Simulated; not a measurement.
## Run report: AcN, single-point calculation

The run: single-point calculation of AcN (2 atoms in the cell). Method and program: DFT, PBEsol, plane waves, PAW, Ueff = 3 eV on Ac f, no spin polarisation.

The structure was built on a prototype by a generator; it need not be a known phase.

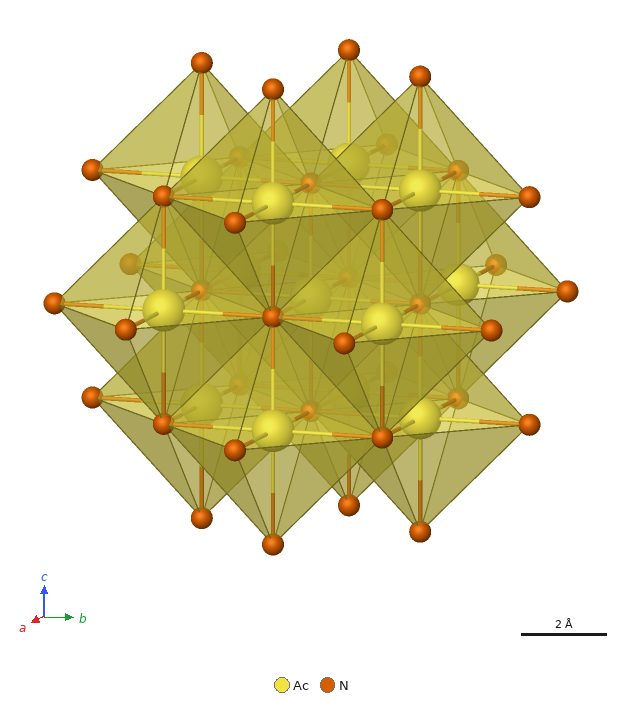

Fig. 1: The input geometry (polyhedral view of the cell 4 times as large as that of the calculation, set on its symmetry axes, seen slightly off an axis; polyhedra are completed across the faces of the cell).

### Key numbers

| quantity | value |
| --- | --- |
| outcome | converged |
| space group (tolerance 0.01 Å) | Fm-3m (225) |
| electrons treated | 26 |
| free energy | −16238.4365 eV |
| Fermi energy | 14.500 eV |
| pressure | 2.57 GPa |
| largest force (length of the vector) | under 0.001 eV/Å |
| hardware | 4 threads of an Arm (aarch64) CPU, shared host |
| wall time | 1.8 s (CPU time 6.2 s) |
| peak memory | 0.5 GiB |

### Notes

Settings chosen away from the usual ones: scf.occupations.method = "cold", scf.occupations.width = 0.1, hamiltonian.hubbard = {"sites": [{"species": "Ac", "l": "f", "u_eff": 3.0}], "double_counting": "fll"}. Spin–orbit coupling is left out, which matters for Ac.

### The input
```yaml
crystal:
  lattice:
    - [0.0, 2.7387708043, 2.7387708043]
    - [2.7387708043, 0.0, 2.7387708043]
    - [2.7387708043, 2.7387708043, 0.0]
  atoms:
    - { symbol: Ac, position: [0.5, 0.5, 0.5] }
    - { symbol: "N", position: [0.0, 0.0, 0.0] }
basis:
  ecutwfc: 600
  ecutrho_ratio: 5
kpoints:
  mp_grid: { grid: [10, 10, 10] }
hamiltonian:
  xc: pbesol
  hubbard: { sites: [{ species: Ac, l: f, u_eff: 3.0 }], double_counting: fll }
scf:
  occupations: { method: cold, width: 0.1 }
output:
  forces: true
  stress: true
  write_density: true
  write_potential: true
  elf: true
  volumetric_format: npy
```

Launch command:
```bash
dft run input.yaml --threads 4 --pin off --max-ram 4096MiB --backend cpu --events-out ev --progress --plain --runs-dir out
```

### Output
```
Ac: projections on atomic orbitals take those of the free atom [Xe 4f14] 5d10 5f0 6s2 6p6 6d1 7s2, of charge +0.00 (hamiltonian.pseudopotentials.projection_atoms); the dataset's partial waves leave at most 8.6e-6 of an orbital's norm unspanned inside its sphere
N: projections on atomic orbitals take those of the free atom [He] 2s2 2p3, of charge +0.00 (hamiltonian.pseudopotentials.projection_atoms); the dataset's partial waves leave at most 9.3e-9 of an orbital's norm unspanned inside its sphere
Engine: dft, aarch64-unknown-linux-gnu
Pseudopotentials: kind: paw
Pseudopotential: Ac, paw, valence charge 21, recommended cutoff 590 eV (normal), Ac.paw
Pseudopotential: N, paw, valence charge 5, recommended cutoff 420 eV (normal), N.paw
Functional definition: PBEsol
  exchange = pbesol_x
  correlation = pbesol_c
Crystal: 2 atoms, lattice volume = 41.086 Å³
Basis set: ecut = 600 eV, 1363 PW (Γ), exchange–correlation on 72×72×72 points (8 copies of the dense FFT grid, shifted against one another)
Bands: 17, of which v1, the nominal top of the filled ones, is band 13 counted from 1 (12 counted from 0)
Symmetry: 48 space group operations
Space group: Fm-3m (ITA 225), of the structure as read, at distance tolerance 3.5e-5 Å
k-points: 47 of 1000
Non-local potential: Ac, projectors of the file, l = 0: 3, l = 1: 3, l = 2: 3, l = 3: 3
Non-local potential: N, projectors of the file, l = 0: 2, l = 1: 2, l = 2: 1
PAW form: soft (Blöchl's): semilocal exchange-correlation on the pseudo side does not see the compensation charge
PAW frozen core: Ac, regenerated for the run's functional, and the local potential with it (the file was generated under x = pbe(κ = 0.804, μ = 0.2195149727645171), c = pbe(β = 0.06672455060314922))
PAW frozen core: N, regenerated for the run's functional, and the local potential with it (the file was generated under x = pbe(κ = 0.804, μ = 0.2195149727645171), c = pbe(β = 0.06672455060314922))
PAW one-centre angular grid: Ac, 590 points (default); XC on 64 Gauss nodes
PAW one-centre angular grid: N, 110 points (default); XC on 64 Gauss nodes
Initial density: superposition of atomic densities (chi_scale 0.1, normalization cell, long waves kept (reshape's long-wave potential 0.00 eV rms))
Initial wavefunctions: pseudopotential atomic-orbital guess
Functional: x = pbesol(κ = 0.804, μ = 0.12345679012345678), c = pbesol(β = 0.046)
iter 1 solved again at ethr=1.76e-3 eV; its pass at ethr=3.10e-3 eV (dr2=4.58e-1 eV) is discarded
SCF iter   1: F=—  HF=-16238.503946 eV  |F-HF|=—  |Δ(HF+E_count)|=         —  Δρ=3.46e-2  dr2=4.60e-1  ethr=1.76e-3  ⟨swp⟩=1.0  Hψ=6463  notcnv=0
preconditioner: auto → Kerker (q_TF=auto, 2.528 Å⁻¹)  [metal: Δε(μ)=0.056 eV  Ē_g=12.960 eV  σ=0.100 eV  W_gap=0.40  n_scr=14 (ndim 8)  ℏωp=21.7 eV  f_vac=0.000  D(μ)=0.31/eV (n_scr^D=0)]
SCF iter   2: F=—  HF=-16238.471926 eV  |F-HF|=—  |Δ(HF+E_count)|=   3.20e-2  S|Δr|=    0.00e0  Δρ=2.28e-2  dr2=2.15e-1  ethr=1.76e-3  ⟨swp⟩=1.9  Hψ=952  notcnv=0
preconditioner: auto → none  [insulator: Δε(μ)=0.108 eV  Ē_g=12.912 eV  σ=0.100 eV  W_gap=0.71  n_scr=14 (ndim 8)  ℏωp=21.7 eV  f_vac=0.000  D(μ)=0.30/eV (n_scr^D=0)  ε∞_Penn≈3.8]
SCF iter   3: F=—  HF=-16238.437041 eV  |F-HF|=—  |Δ(HF+E_count)|=   3.49e-2  S|Δr|=    0.00e0  Δρ=4.56e-3  dr2=1.09e-2  ethr=8.26e-4  ⟨swp⟩=3.2  Hψ=1365  notcnv=0
SCF iter   4: F=—  HF=-16238.444002 eV  |F-HF|=—  |Δ(HF+E_count)|=   6.96e-3  S|Δr|=    0.00e0  Δρ=8.83e-3  dr2=4.26e-2  ethr=4.21e-5  ⟨swp⟩=2.7  Hψ=1266  notcnv=0
SCF iter   5: F=—  HF=-16238.436493 eV  |F-HF|=—  |Δ(HF+E_count)|=   7.51e-3  S|Δr|=    0.00e0  Δρ=3.55e-4  dr2=3.74e-5  ethr=4.21e-5  ⟨swp⟩=2.0  Hψ=1045  notcnv=0
SCF iter   6: F=—  HF=-16238.436488 eV  |F-HF|=—  |Δ(HF+E_count)|=   5.21e-6  S|Δr|=    0.00e0  Δρ=5.38e-5  dr2=9.36e-7  ethr=1.44e-7  ⟨swp⟩=2.1  Hψ=1425  notcnv=0
SCF iter   7: F=-16238.436488 eV  HF=-16238.436488 eV  |F-HF|=1.37e-9  |Δ(HF+E_count)|=   6.65e-8  S|Δr|=    0.00e0  Δρ=8.38e-6  dr2=1.63e-8  ethr=3.85e-10  ⟨swp⟩=12.8  Hψ=6965  notcnv=0
SCF 1 converged in 7 iterations: F = -16238.436488 eV  dr2 = 1.63e-8
  Residual-converged pass: ⟨swp⟩=1.0  Hψ=987  notcnv=0  max |occ|·‖R‖ = 7.0e-9 eV (tolerance 1.0e-8 eV)  dr2=1.63e-8  dr2_onsite=2.65e-9  max |Δocc| = 1.3e-10
  greatest PAW one-centre occupation: 0.994 electrons in one spin orbital (limit 2), on the Ac atom at site 0 (counted from 0), in its partial waves of l = 2
```

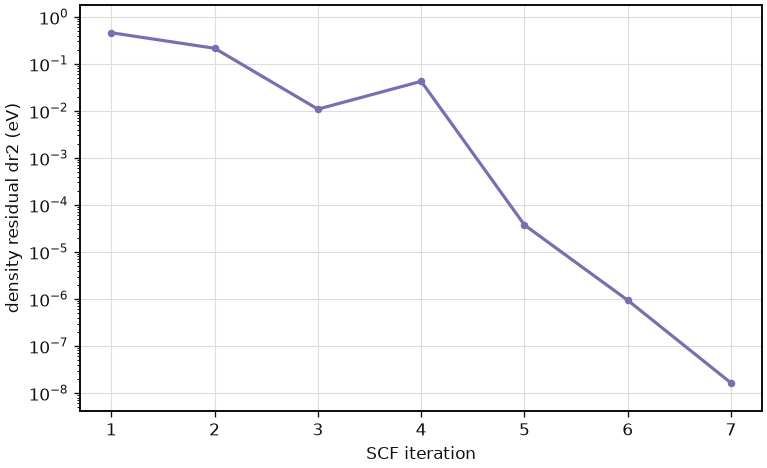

Fig. 2: Convergence of the self-consistent field: density residual dr2 against the SCF iteration. The residual comes down, with one marked jump up, by a factor of about 4, at step 4.

```
SCF converged after 7 iterations
Stability not checked: this state was not tested for a lower state beside it, because cold or Methfessel-Paxton smearing, or corrected tetrahedra, fill the levels in a way that the test cannot read (fill_not_monotonic; see scf.lower_state_search)
Free energy (F): -16238.436488 eV
Harris-Foulkes:  -16238.436488 eV  (|F-HF|=1.37e-9)
Internal energy: -16238.437452 eV  (E = F + TS)
E sigma→0 (E₀):  -16238.436809 eV
Entropy (-TS):   0.000964 eV (0.482 meV/atom)
Fermi energy:    14.499991 eV
--- Per-component energies (eV) ---
  E_band       = -532.618809
  E_kinetic    = 526.257179
  E_local      = -3140.291544  (includes V_loc(G=0)·N_el)
  E_nonlocal   = 680.356560
  E_hartree    = 1078.647847
  E_xc         = -674.450122
  E_vxc        = -301.295115  (∫ρ·V_xc dr)
  E_hubbard    = 0.607121  (on-site DFT+U / exact-exchange correction)
  E_vhub       = 0.585192  (the Hubbard potential's part of the band-sum identity)
  E_paw        = -11600.701576  (= ΣΔE_a)
  E_vpaw       = -455.524221  (= ΣTr[D̂ρ^β])
  E_aug_tail   = 0.000650  (compensation charges beyond the density's cutoff)
  E_ewald      = -3109.129474
  E_core_change = 0.265908  (= ΣΔE_core)
  E_smearing   = 0.000964  (= −TS)
  E_closure    = 0.000000  (closes the sum)
  Σ components = -16238.436488   (vs F -16238.436488, Δ=0.00e0)
--- Forces (eV/Å), atoms counted from 1 ---
  atom   1  Ac     0.00000000    -0.00000000     0.00000000
  atom   2  N     -0.00000000     0.00000000    -0.00000000
  max |Σ_I F_I| component: 8.19e-29 eV/Å
--- Stress (GPa, compression-positive) ---
        2.574936      -0.000000      -0.000000
       -0.000000       2.574936      -0.000000
       -0.000000       0.000000       2.574936
  P = ⅓ Tr σ = 2.5749 GPa (25.749 kbar)
--- Band table (eV; the first three rows and the last of 47) ---
  k-point 0: bands = ["-58.2808", "-58.2808", "-58.2808", "-58.2664", "-58.2664", "-19.4141", "1.5189", "1.5189", "1.5189", "2.2911", "13.9692", "13.9692", "13.9692", "16.3717", "17.1636", "17.1636", "17.1636"]
  k-point 1: bands = ["-58.2808", "-58.2807", "-58.2807", "-58.2664", "-58.2664", "-19.3995", "0.8940", "1.5021", "1.5021", "2.8843", "13.4379", "13.7410", "13.7410", "16.9810", "17.1115", "17.3770", "17.3770"]
  k-point 2: bands = ["-58.2807", "-58.2806", "-58.2806", "-58.2664", "-58.2664", "-19.3580", "0.0751", "1.4600", "1.4600", "3.6335", "12.5021", "13.2363", "13.2363", "17.0475", "17.9807", "17.9807", "18.4405"]
  k-point 46: bands = ["-58.2806", "-58.2803", "-58.2801", "-58.2664", "-58.2661", "-19.1740", "0.1016", "0.1684", "0.4257", "3.4876", "12.5797", "14.0003", "14.2553", "16.4081", "18.2567", "21.0458", "22.0761"]
Occupation matrices written to [file]
```

### File rho_z.tsv
```
# z_ang	rho[e/angstrom^3]
# format = dft-planar-average/11
# lattice	0.000000000	2.738770804	2.738770804
# lattice	2.738770804	0.000000000	2.738770804
# lattice	2.738770804	2.738770804	0.000000000
# sites	2
# site	89	2.738770804	2.738770804	2.738770804
# site	7	0.000000000	0.000000000	0.000000000
0.000000	4.564788e-1
0.107589	4.516321e-1
0.215178	4.370507e-1
0.322767	4.136170e-1
0.430356	3.848661e-1
0.537945	3.573897e-1
0.645534	3.386667e-1
0.753124	3.346061e-1
0.860713	3.483000e-1
0.968302	3.810339e-1
1.075891	4.334694e-1
1.183480	5.068709e-1
1.291069	6.244294e-1
1.398658	8.149913e-1
1.506247	1.013591e0
1.613836	1.113303e0
1.721425	1.178123e0
1.829014	1.321885e0
1.936603	1.417187e0
2.044192	1.321885e0
2.151782	1.178123e0
2.259371	1.113303e0
2.366960	1.013591e0
2.474549	8.149913e-1
2.582138	6.244294e-1
2.689727	5.068709e-1
2.797316	4.334694e-1
2.904905	3.810339e-1
3.012494	3.483000e-1
3.120083	3.346061e-1
3.227672	3.386667e-1
3.335261	3.573897e-1
3.442851	3.848661e-1
3.550440	4.136170e-1
3.658029	4.370507e-1
3.765618	4.516321e-1
```

### File v_z.tsv
```
# z_ang	v_es[eV]	v_tot[eV]
# format = dft-planar-average/11
# xc	pbesol
# density_cutoff_ev	3000
# datasets	Ac=:simpson_from_first_knot:soft:shift=-441242	N=:simpson_from_first_knot:soft:shift=-194789
# lattice	0.000000000	2.738770804	2.738770804
# lattice	2.738770804	0.000000000	2.738770804
# lattice	2.738770804	2.738770804	0.000000000
# sites	2
# site	89	2.738770804	2.738770804	2.738770804
# site	7	0.000000000	0.000000000	0.000000000
0.000000	1.058923e1	2.832718e-1
0.107589	1.066913e1	3.617123e-1
0.215178	1.089780e1	5.876415e-1
0.322767	1.121798e1	9.065582e-1
0.430356	1.154691e1	1.231516e0
0.537945	1.175962e1	1.427616e0
0.645534	1.173422e1	1.366837e0
0.753124	1.128945e1	8.602929e-1
0.860713	1.043446e1	-9.484650e-2
0.968302	9.195031e0	-1.481687e0
1.075891	6.946798e0	-3.934535e0
1.183480	3.337225e0	-7.821499e0
1.291069	-8.174070e-1	-1.233408e1
1.398658	-4.088009e0	-1.602633e1
1.506247	-5.638229e0	-1.802087e1
1.613836	-5.688387e0	-1.848707e1
1.721425	-5.046224e0	-1.818354e1
1.829014	-4.431735e0	-1.778989e1
1.936603	-4.199113e0	-1.763394e1
2.044192	-4.431735e0	-1.778989e1
2.151782	-5.046224e0	-1.818354e1
2.259371	-5.688387e0	-1.848707e1
2.366960	-5.638229e0	-1.802087e1
2.474549	-4.088009e0	-1.602633e1
2.582138	-8.174070e-1	-1.233408e1
2.689727	3.337225e0	-7.821499e0
2.797316	6.946798e0	-3.934535e0
2.904905	9.195031e0	-1.481687e0
3.012494	1.043446e1	-9.484650e-2
3.120083	1.128945e1	8.602929e-1
3.227672	1.173422e1	1.366837e0
3.335261	1.175962e1	1.427616e0
3.442851	1.154691e1	1.231516e0
3.550440	1.121798e1	9.065582e-1
3.658029	1.089780e1	5.876415e-1
3.765618	1.066913e1	3.617123e-1
```

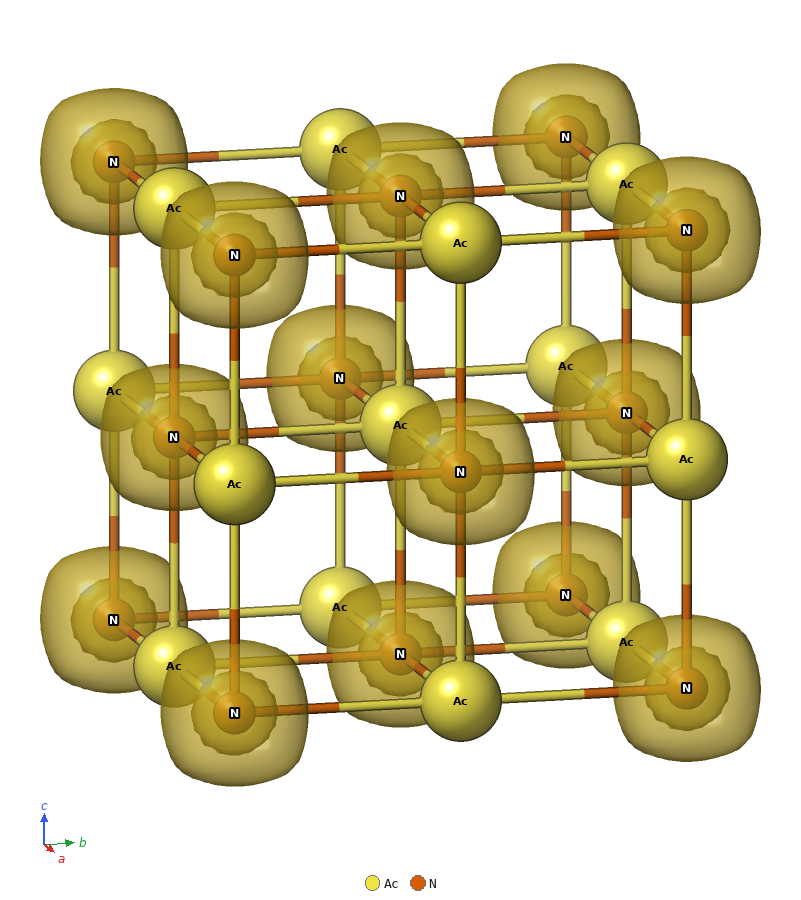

Fig. 3: Isosurface of the electron localisation function at 0.75 (yellow), seen slightly off an axis. Only the valence region is drawn (cores and ρ < 0.01 e/Å³ removed). Sticks mark near contacts. The outline is the cell set on symmetry axes. Along the contacts the grid gives the following. Ac–N (2.74 Å): the ELF is about 0.20 at the midpoint (no shared pair; the contact is polar). The fields are those of the smooth PAW valence density.

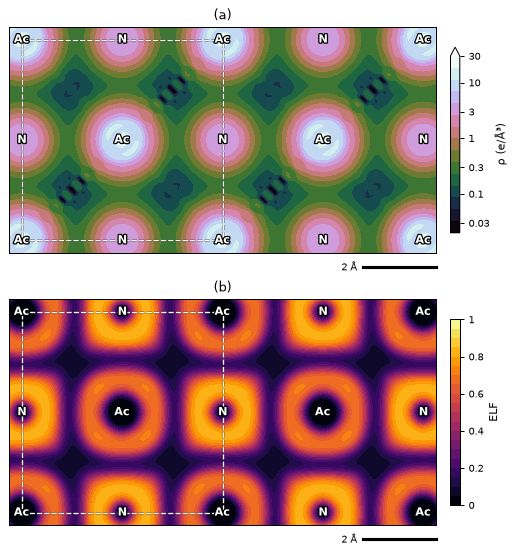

Fig. 4: (a) valence pseudo-density; (b) ELF on the (010) plane of the conventional cell. The plane passes through Ac and N nuclei. Ac–N (2.74 Å): the density is about 0.3 e/Å³ at the midpoint; the ELF is about 0.20 at the midpoint; a polar contact without a shared pair, in a metal. The density dies away to nearly zero in the voids. The strong features right at Ac lie inside the PAW spheres (semicore, d or f shells) and say nothing about bonding.
